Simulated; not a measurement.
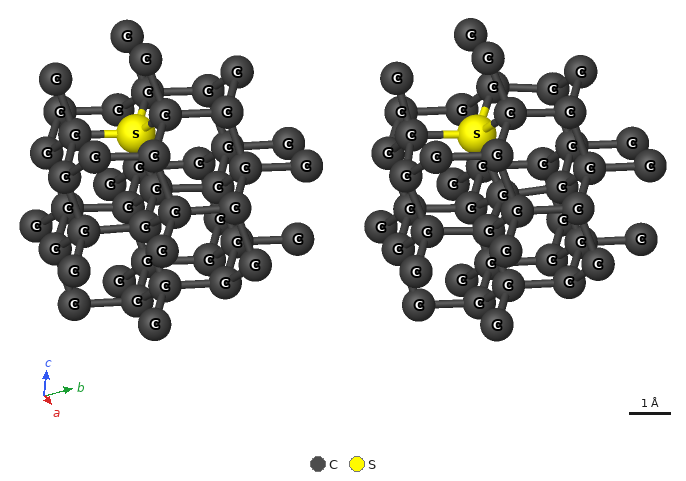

Two geometries of a defect cell of composition C₁₂₇S (cell charge +1), drawn at one scale. One is the start of a relaxation, the other its converged end. The picture is a ball-and-stick view of the atoms within 4.2 Å of the atom that moves most (axes of the cell of the calculation (origin shifted)), seen slightly off an axis.

The calculation used an electronic-structure code, DFT, PBEsol, PAW, plane waves. Settings: plane-wave cutoff 420 eV; k-point mesh 1 × 1 × 1; mesh shifted by (0.25, 0.25, 0.25); collinear spin; atoms relaxed in a fixed cell; force threshold 0.03 eV/Å; at most 80 steps.

Which one is relaxed?

Answer. The right one is the relaxed one. The atoms of the start lie slightly off their symmetric places, so part of the fall in energy undoes that. The largest moves, 0.19 Å, are those of C atoms. By element the largest moves are C 0.19 Å, S 0.14 Å. The cell stays as it was. Near-neighbour distances that change, for instance: C–S 1.547 → 1.789 Å, C–S 1.524 → 1.689 Å, C–S 1.582 → 1.689 Å, C–C 1.601 → 1.509 Å. Bond angles that change, for instance: C–C–S 111.0° → 98.2°, C–C–S 109.2° → 98.2°, C–S–C 111.6° → 104.0°. After 14 geometry steps the energy has fallen by 6.186 eV per cell of the calculation. The largest force component goes from 5.5 to 0.0081 eV/Å. The run took 19 s on 1 × NVIDIA GB200 with 8 threads of Arm Neoverse-V2, peak memory 1.9 GiB.

Limits of the set-up: the cell is charged, on a uniform background, and energies carry no finite-size correction.
